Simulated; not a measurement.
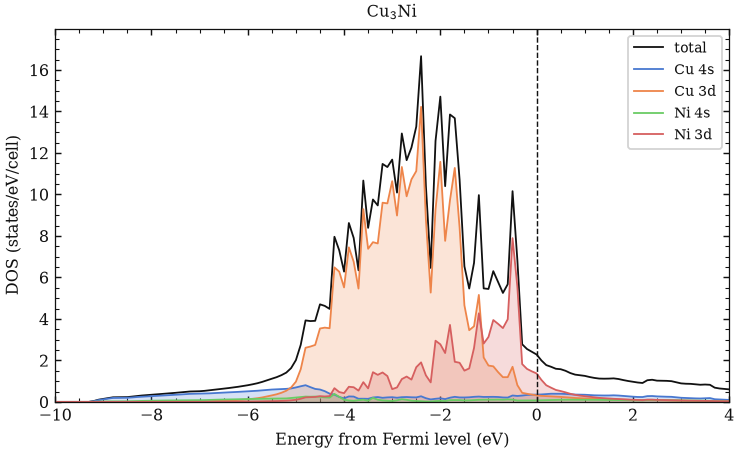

Density of states. Energies are counted from the Fermi level. The partial curves are projected on Löwdin-orthogonalised atomic shells; they sum to less than the total at higher energies, where shells without a projector contribute.

The input:

```
crystal:
  lattice:
    - [2.5319302151, 0.0, 0.0]
    - [-1.2659651076, 2.1927158869, 0.0]
    - [0.0, 0.0, 8.3831044]
  atoms:
    - { symbol: Cu, position: [0.3333333333, 0.6666666667, 0.753374] }
    - { symbol: Cu, position: [0.3333333333, 0.6666666667, 0.246626] }
    - { symbol: Cu, position: [0.6666666667, 0.3333333333, 0.5] }
    - { symbol: Ni, position: [0.6666666667, 0.3333333333, 0.0] }
basis:
  ecutwfc: 420
kpoints:
  mp_grid: { grid: [24, 24, 6] }
  band_path:
    path:
      - [[0.0, 0.0, 0.0], [0.5, 0.0, 0.0], [0.33333333, 0.33333333, 0.0], [0.0, 0.0, 0.0], [0.0, 0.0, 0.5], [0.5, 0.0, 0.5], [0.33333333, 0.33333333, 0.5], [0.0, 0.0, 0.5]]
      - [[0.5, 0.0, 0.5], [0.5, 0.0, 0.0]]
      - [[0.33333333, 0.33333333, 0.5], [0.33333333, 0.33333333, 0.0]]
    npoints: 14
hamiltonian:
  xc: pbe
scf:
  occupations: { method: gaussian, width: 0.1 }
  n_extra_bands: 10
output:
  forces: true
  stress: true
  eigenvalues: true
  populations: true
  dos: { projected: true, de: 0.02, nscf_kmesh: { grid: [29, 29, 8] } }
  bader: true
  write_density: true
  write_potential: true
  elf: true
  volumetric_format: npy
```

Run as:
```bash
dft run input.yaml --threads 1 --pin off --max-ram 3072MiB --backend cpu --events-out ev --progress --plain --runs-dir out
```

Question: What is the density of states at the Fermi level?

Answer: It is a metal. The density of states at the Fermi level is about 2.2 per eV and cell (mean within 0.25 eV), or 0.55 per atom.

Question: What carries the states at the Fermi level?

Answer: By projected weight, the states within 0.3 eV of the Fermi level are Ni 3d (65 %), Cu 4s (15 %) and Cu 3d (15 %).

Question: Where is the centre of the Cu 3d band?

Answer: Over the range shown, the centre of the Cu 3d weight lies 2.7 eV below the Fermi level, and the shell is essentially full.

The run has no spin polarisation, so a magnetic state may lie lower. The structure is an invented one, so it need not be a known or stable phase.

Time and hardware: the PBE single point behind this (4 atoms in its input) took 2.5 min (wall time) on one thread of Arm Neoverse V2, with a peak memory of 0.81 GiB. The host was shared with other jobs. The program was a development build.
